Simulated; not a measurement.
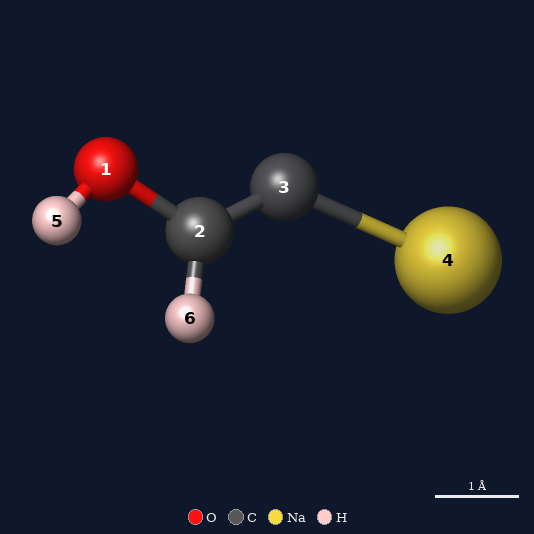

The atoms are numbered. State: charge −1, singlet. Computed geometry: PBE0-D4/def2-TZVPD optimisation. No frequency run is at hand to confirm it as a minimum.

### Describe the coordination of atom 1.

O1 has 2 neighbours (C2 at 1.42, H5 at 0.96 Å); the arrangement is bent.

### How are the neighbours of atom 2 arranged?

C2 has 3 neighbours (O1 at 1.42, C3 at 1.32, H6 at 1.10 Å); the arrangement is trigonal planar.

### How are the neighbours of atom 3 arranged?

C3 has 2 neighbours (C2 at 1.32, Na4 at 2.32 Å); the arrangement is bent.

### What is the dihedral angle O1–C2–C3–Na4?

180° in size, that is anti.

Run time: the PBE0-D4/def2-TZVPD run behind this (6 atoms in its input) took 25 s on 2 threads of Arm Neoverse V2. The host was shared, so the time is rough. The program was a development build.
